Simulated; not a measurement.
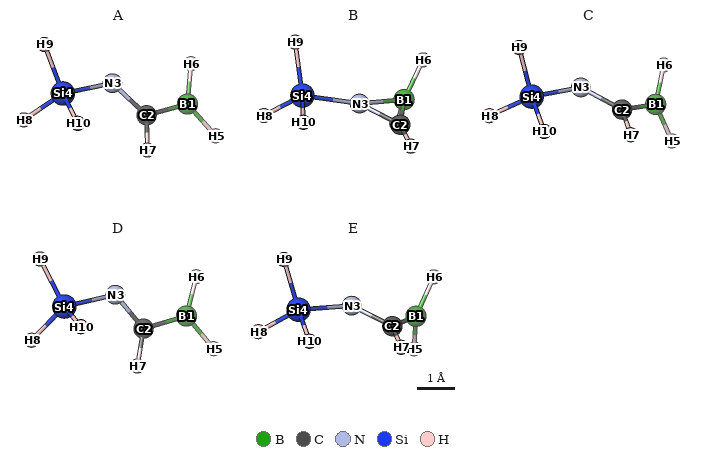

5 geometries from one relaxation of CH₆BNSi, in shuffled order. The picture is a ball-and-stick view, seen at a tilt.

The run was meant to prepare an end point of a later path (hydrogen shift) calculation, from a guessed geometry; whether the relaxed structure still is that end point isn't judged here.

Level of theory: RKS PBE-D4/cc-pVDZ. Set-up: no spin polarisation; force threshold 0.02 eV/Å; at most 50 steps.

Put them in the order of the run, from the start to the converged end.

D, A, C, E, B. They are steps 0, 5, 11, 15, 23, at +69.3 kJ/mol, +34.9 kJ/mol, +27.4 kJ/mol, +19.6 kJ/mol relative to the last. H5 moves most after the best rigid fit: 1.58 Å. By element the largest moves are H 1.58 Å, C 0.86 Å, N 0.65 Å, B 0.49 Å, Si 0.36 Å. Near-neighbour distances that change, for instance: B1–N3 2.381 → 1.703 Å, Si4–H10 1.400 → 1.509 Å, B1–C2 1.504 → 1.564 Å, N3–Si4 1.845 → 1.791 Å. Among the angles between lasting bonds that change: B1–C2–N3 118.2° → 72.6°, B1–C2–H7 120.7° → 159.9°, C2–N3–Si4 120.8° → 138.2°. Among other motions, torsion angles change about N3–Si4 by about 60°. Over 23 geometry steps the energy falls by 69.3 kJ/mol. The largest force component goes from 2.5 to 0.0076 eV/Å.

Run time: the PBE-D4/cc-pVDZ relaxation behind this (10 atoms in its input) took 27 s on 2 threads of Intel Xeon Platinum 8488C (Sapphire Rapids), with a peak memory of 0.17 GiB. Launch command: `dft run input.yaml --threads 2 --pin off --max-ram 3072MiB --backend cpu --events-out ev --progress --plain --runs-dir out`. The host was shared, so the time is rough. The program was a development build.
